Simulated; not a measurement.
Ti$_{3}$C$_{2}$: single-point calculation

System: Ti$_{3}$C$_{2}$ (5 atoms in the cell).
Method: DFT, PBEsol, plane waves, PAW, Ueff = 1 eV on Ti d, no spin polarisation.

The structure was made by a generator, so it may or may not be a known phase. Figures and captions count atoms from 1; the log counts them from 0 in places.

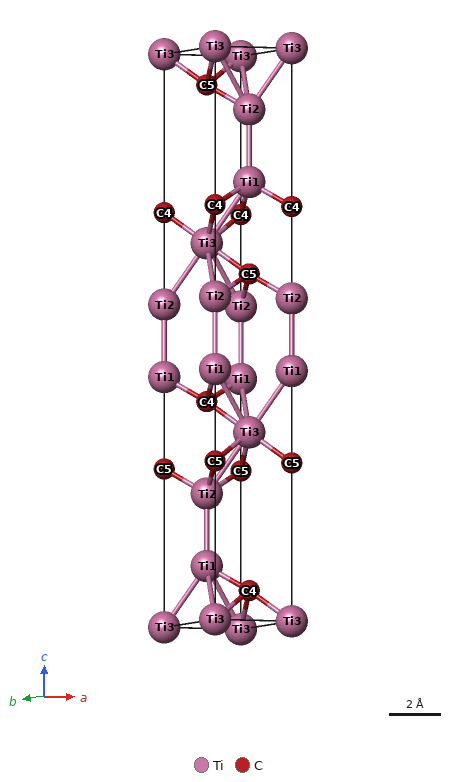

*The input geometry (ball-and-stick view of the cell 3 times as large as that of the calculation, set on its symmetry axes, seen at an oblique angle; atoms are numbered from 1 in the order of the input).*

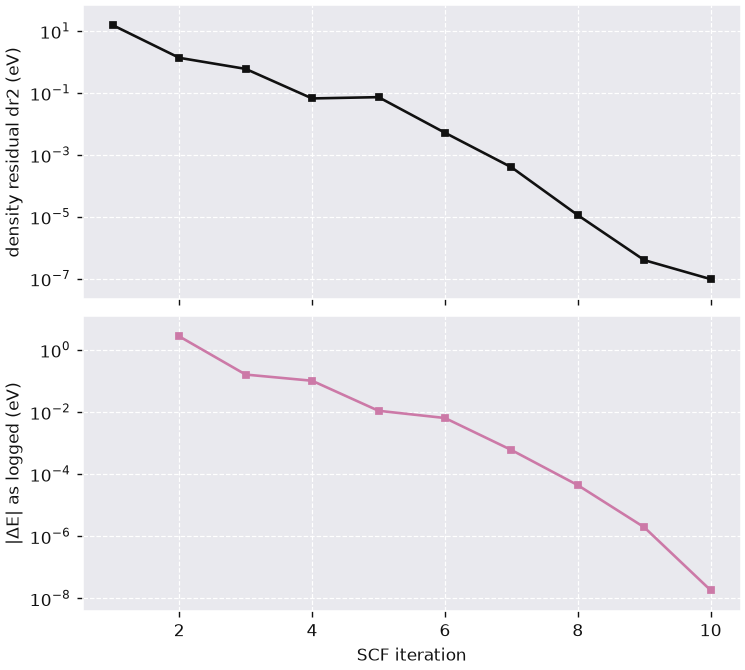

*Convergence of the self-consistent field: density residual dr2 and size of the energy change against the SCF iteration.*

The residual falls almost steadily, with no more than small rises.

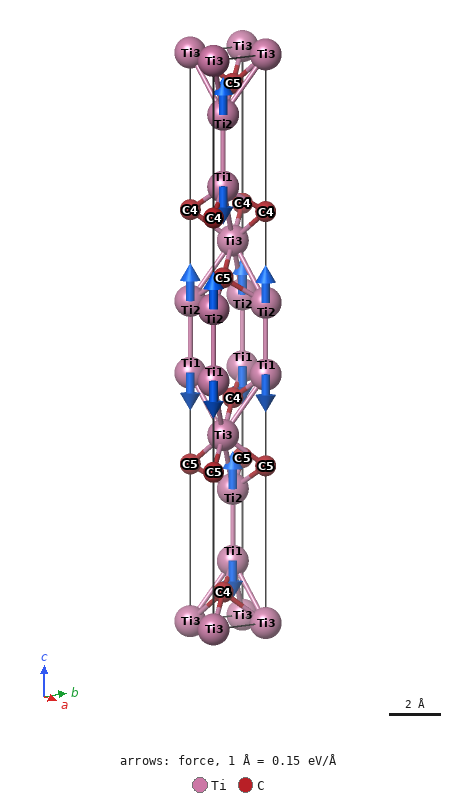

*Forces on the atoms as blue arrows (ball-and-stick view of the cell 3 times as large as that of the calculation, set on its symmetry axes, seen slightly off an axis; atoms are numbered from 1 in the order of the input); the smallest are left out.*

The largest act on Ti1, Ti2 (0.23 eV/Å). The geometry is not a stationary point of this energy.

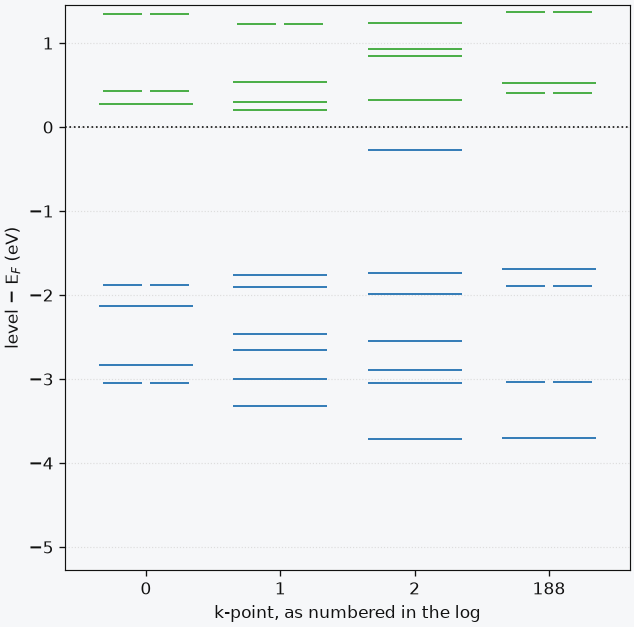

*Kohn–Sham levels near the Fermi level (dotted) at the few k-points that the log prints; levels within 0.02 eV of each other stand side by side.*

The system is metallic on the full mesh.

These pictures come from the run below.

Input
```yaml
crystal:
  lattice:
    - [1.5364052883, 0.8870440068, 7.596486]
    - [-1.5364052883, 0.8870440068, 7.596486]
    - [0.0, -1.7740880135, 7.596486]
  atoms:
    - { symbol: Ti, position: [0.436703, 0.436703, 0.436703] }
    - { symbol: Ti, position: [0.563297, 0.563297, 0.563297] }
    - { symbol: Ti, position: [0.0, 0.0, 0.0] }
    - { symbol: C, position: [0.72364, 0.72364, 0.72364] }
    - { symbol: C, position: [0.27636, 0.27636, 0.27636] }
basis:
  ecutwfc: 420
  ecutrho_ratio: 6
kpoints:
  mp_grid: { grid: [12, 12, 12] }
hamiltonian:
  xc: pbesol
  hubbard: { sites: [{ species: Ti, l: d, u_eff: 1.0 }], double_counting: amf }
scf:
  occupations: { method: gaussian, width: 0.1 }
output:
  forces: true
  eigenvalues: true
  stress: true
```

Command:
```bash
dft run input.yaml --threads 1 --pin off --max-ram 3072MiB --backend cpu --events-out ev --progress --plain --runs-dir out
```

What the program printed
```
basis.fft_grid_basis auto: the FFT boxes are laid along the combinations [[1, 0, -1], [0, 1, -1], [0, 0, 1]] of the cell's own vectors, 3.073, 3.073 and 7.801 Å long. The dense box has 27×27×64 points. Along the cell's own vectors, as sized, it would have 64×64×64, 5.62 times as many. Of the 12 symmetry operations that the crystal satisfies within crystal.symmetry.tolerance (time reversal apart; of a slab, those that keep its plane) the dense box along the cell's own vectors carries 12, and the one as laid loses 8 of those. basis.fft_grid_basis: typed keeps the cell's own vectors: state it where this run's energies or levels are differenced outside the engine with another run's, or held beside a run that keeps those vectors.
Ti: projections on atomic orbitals take those of the free atom [Ne] 3s2 3p6 3d2 4s2, of charge +0.00 (hamiltonian.pseudopotentials.projection_atoms); the dataset's partial waves leave at most 4.1e-7 of an orbital's norm unspanned inside its sphere
C: projections on atomic orbitals take those of the free atom [He] 2s2 2p2, of charge +0.00 (hamiltonian.pseudopotentials.projection_atoms); the dataset's partial waves leave at most 3.7e-9 of an orbital's norm unspanned inside its sphere
Engine: dft, aarch64-unknown-linux-gnu
Pseudopotentials: kind: paw
Pseudopotential: Ti, paw, valence charge 12, recommended cutoff 420 eV (normal), Ti.paw
Pseudopotential: C, paw, valence charge 4, recommended cutoff 420 eV (normal), C.paw
Functional definition: PBEsol
  exchange = pbesol_x
  correlation = pbesol_c
Crystal: 5 atoms, lattice volume = 62.118 Å³
Basis set: ecut = 420 eV, 1201 PW (Γ), FFT grids on a1−a3, a2−a3, a3, exchange–correlation on 54×54×128 points (8 copies of the dense FFT grid, shifted against one another)
Bands: 27, of which v1, the nominal top of the filled ones, is band 22 counted from 1 (21 counted from 0)
Symmetry: 12 space group operations
Space group: R-3m (ITA 166), of the structure as read, at distance tolerance 4.0e-5 Å
k-points: 189 of 1728
Non-local potential: Ti, projectors of the file, l = 0: 3, l = 1: 2, l = 2: 3, l = 3: 1
Non-local potential: C, projectors of the file, l = 0: 2, l = 1: 2, l = 2: 1
PAW form: soft (Blöchl's): semilocal exchange-correlation on the pseudo side does not see the compensation charge
PAW frozen core: Ti, regenerated for the run's functional, and the local potential with it (the file was generated under x = pbe(κ = 0.804, μ = 0.2195149727645171), c = pbe(β = 0.06672455060314922))
PAW frozen core: C, regenerated for the run's functional, and the local potential with it (the file was generated under x = pbe(κ = 0.804, μ = 0.2195149727645171), c = pbe(β = 0.06672455060314922))
PAW one-centre angular grid: Ti, 590 points (default); XC on 64 Gauss nodes
PAW one-centre angular grid: C, 110 points (default); XC on 64 Gauss nodes
Initial density: superposition of atomic densities (chi_scale 0.1, normalization cell, long waves of neutral atoms under a Hubbard term (reshape's long-wave potential 0.37 eV rms, cloud 2.36 Å wide))
Initial wavefunctions: pseudopotential atomic-orbital guess
Functional: x = pbesol(κ = 0.804, μ = 0.12345679012345678), c = pbesol(β = 0.046)
SCF iter   1: F=—  HF=-7921.876536 eV  |F-HF|=—  |Δ(HF+E_count)|=         —  Δρ=1.17e-1  dr2=1.54e1  ethr=3.10e-3  ⟨swp⟩=4.0  Hψ=20528  notcnv=0
preconditioner: auto → Kerker (q_TF=auto, 2.576 Å⁻¹)  [metal: Δε(μ)=0.071 eV  Ē_g=7.009 eV  σ=0.100 eV  W_gap=0.37  n_scr=18 (ndim 8)  ℏωp=21.1 eV  f_vac=0.000  D(μ)=0.95/eV (n_scr^D=4)]
SCF iter   2: F=—  HF=-7919.195618 eV  |F-HF|=—  |Δ(HF+E_count)|=    2.68e0  Δρ=3.07e-2  dr2=1.36e0  ethr=3.10e-3  ⟨swp⟩=3.1  Hψ=12490  notcnv=0  defer=103
SCF iter   3: F=—  HF=-7919.037767 eV  |F-HF|=—  |Δ(HF+E_count)|=   1.58e-1  Δρ=1.79e-2  dr2=5.96e-1  ethr=3.09e-3  ⟨swp⟩=2.1  Hψ=7449  notcnv=0  defer=80
SCF iter   4: F=—  HF=-7918.937288 eV  |F-HF|=—  |Δ(HF+E_count)|=   1.00e-1  Δρ=7.79e-3  dr2=6.62e-2  ethr=1.36e-3  ⟨swp⟩=2.7  Hψ=6752  notcnv=0  defer=80
SCF iter   5: F=—  HF=-7918.926512 eV  |F-HF|=—  |Δ(HF+E_count)|=   1.08e-2  Δρ=5.16e-3  dr2=7.29e-2  ethr=1.50e-4  ⟨swp⟩=3.2  Hψ=11219  notcnv=0  defer=40
SCF iter   6: F=—  HF=-7918.920189 eV  |F-HF|=—  |Δ(HF+E_count)|=   6.32e-3  Δρ=1.60e-3  dr2=5.15e-3  ethr=1.50e-4  ⟨swp⟩=2.2  Hψ=6266  notcnv=0  defer=40
SCF iter   7: F=—  HF=-7918.919600 eV  |F-HF|=—  |Δ(HF+E_count)|=   5.90e-4  Δρ=4.60e-4  dr2=3.96e-4  ethr=1.17e-5  ⟨swp⟩=1.9  Hψ=5418  notcnv=0  defer=40
SCF iter   8: F=—  HF=-7918.919556 eV  |F-HF|=—  |Δ(HF+E_count)|=   4.35e-5  Δρ=1.03e-4  dr2=1.12e-5  ethr=9.01e-7  ⟨swp⟩=2.0  Hψ=6064  notcnv=0  defer=40
SCF iter   9: F=—  HF=-7918.919554 eV  |F-HF|=—  |Δ(HF+E_count)|=   1.92e-6  Δρ=2.78e-5  dr2=3.95e-7  ethr=2.54e-8  ⟨swp⟩=2.0  Hψ=7161  notcnv=0  defer=40
SCF iter  10: F=-7918.919554 eV  HF=-7918.919554 eV  |F-HF|=8.06e-8  |Δ(HF+E_count)|=   1.80e-8  Δρ=8.42e-6  dr2=9.61e-8  ethr=2.27e-10  ⟨swp⟩=7.1  Hψ=23397  notcnv=0
SCF 1 converged in 10 iterations: F = -7918.919554 eV  dr2 = 9.61e-8
  greatest PAW one-centre occupation: 0.999 electrons in one spin orbital (limit 2), on the Ti atom at site 2 (counted from 0), in its partial waves of l = 0
SCF converged after 10 iterations
Free energy (F): -7918.919554 eV
Harris-Foulkes:  -7918.919554 eV  (|F-HF|=8.06e-8)
Internal energy: -7918.911927 eV  (E = F + TS)
E sigma→0 (E₀):  -7918.915740 eV
Entropy (-TS):   -0.007627 eV (-1.525 meV/atom)
Fermi energy:    13.311238 eV
--- Per-component energies (eV) ---
  E_band       = -435.222494
  E_kinetic    = 996.601325
  E_local      = -2914.715516  (includes V_loc(G=0)·N_el)
  E_nonlocal   = 76.862311
  E_hartree    = 1207.558685
  E_xc         = -388.848561
  E_vxc        = -487.661289  (∫ρ·V_xc dr)
  E_hubbard    = -0.044925  (on-site DFT+U / exact-exchange correction)
  E_vhub       = -0.089851  (the Hubbard potential's part of the band-sum identity)
  E_paw        = -3255.610818  (= ΣΔE_a)
  E_vpaw       = -521.333574  (= ΣTr[D̂ρ^β])
  E_aug_tail   = 0.000070  (compensation charges beyond the density's cutoff)
  E_ewald      = -3641.174851
  E_core_change = 0.460354  (= ΣΔE_core)
  E_smearing   = -0.007627  (= −TS)
  E_closure    = -0.000000  (closes the sum)
  Σ components = -7918.919554   (vs F -7918.919554, Δ=0.00e0)
DFT+U double counting: amf (around mean field; hamiltonian.hubbard.double_counting)
--- Forces (eV/Å), atoms counted from 1 ---
  atom   1  Ti    -0.00000000    -0.00000000    -0.22715369
  atom   2  Ti     0.00000000     0.00000000     0.22715369
  atom   3  Ti     0.00000000     0.00000000    -0.00000000
  atom   4  C      0.00000000     0.00000000     0.00117482
  atom   5  C     -0.00000000    -0.00000000    -0.00117482
  max |Σ_I F_I| component: 4.63e-18 eV/Å
--- Stress (GPa, compression-positive) ---
       -5.802890       0.000000      -0.000000
        0.000000      -5.802890       0.000000
       -0.000000       0.000000      -4.959210
  P = ⅓ Tr σ = -5.5217 GPa (-55.217 kbar)
--- Band table (eV; the first three rows and the last of 189) ---
  k-point 0: bands = ["-43.4083", "-43.3759", "-43.2085", "-20.0027", "-19.9965", "-19.5660", "-19.5660", "-19.5443", "-19.5443", "-19.5065", "-19.3948", "-19.3948", "1.2482", "2.8055", "7.3883", "10.2689", "10.2689", "10.4807", "11.1852", "11.4355", "11.4355", "13.5866", "13.7430", "13.7430", "14.6525", "14.6525", "14.8161"]
  k-point 1: bands = ["-43.4046", "-43.3729", "-43.2058", "-20.0084", "-19.9799", "-19.5907", "-19.5757", "-19.5717", "-19.5513", "-19.5012", "-19.4170", "-19.3987", "1.3667", "2.8490", "7.5468", "9.9931", "10.3143", "10.6530", "10.8426", "11.4064", "11.5485", "13.5113", "13.6103", "13.8530", "14.5329", "14.5395", "14.8844"]
  k-point 2: bands = ["-43.3945", "-43.3647", "-43.1986", "-20.0091", "-19.9508", "-19.6577", "-19.6452", "-19.5874", "-19.5704", "-19.5023", "-19.4757", "-19.4097", "1.7009", "2.9622", "7.9812", "9.5920", "10.2637", "10.4146", "10.7653", "11.3286", "11.5797", "13.0379", "13.6337", "14.1611", "14.2353", "14.5556", "15.0207"]
  k-point 188: bands = ["-43.3995", "-43.3861", "-43.2071", "-20.1290", "-19.8080", "-19.5690", "-19.5611", "-19.5611", "-19.5497", "-19.5497", "-19.3942", "-19.3942", "1.3181", "2.6740", "7.7693", "9.6038", "10.2735", "10.2735", "11.4170", "11.4170", "11.6258", "13.7201", "13.7201", "13.8353", "14.6832", "14.6832", "14.9883"]
Occupation matrices written to [file]
```

Summary

```json
{"quantity": "outcome", "value": "converged"}
{"quantity": "space group (tolerance 0.01 Å)", "value": "R-3m (166)"}
{"quantity": "electrons treated", "value": "44"}
{"quantity": "free energy", "value": "−7918.9196 eV"}
{"quantity": "Fermi energy", "value": "13.311 eV"}
{"quantity": "gap on the k-point mesh", "value": "none (metallic)"}
{"quantity": "pressure", "value": "−5.52 GPa"}
{"quantity": "largest force (length of the vector)", "value": "0.227 eV/Å"}
{"quantity": "hardware", "value": "1 thread of Arm Neoverse V1, 24 GiB of memory available, shared host"}
{"quantity": "wall time", "value": "33 s"}
{"quantity": "peak memory", "value": "0.8 GiB"}
```

Notes

Settings chosen away from the usual ones: hamiltonian.hubbard set to {"sites": [{"species": "Ti", "l": "d", "u_eff": 1.0}], "double_counting": "amf"}; basis.ecutrho_ratio set to 6. The cell is under a tension of 5.5 GPa at this level, so it is not at its equilibrium volume.
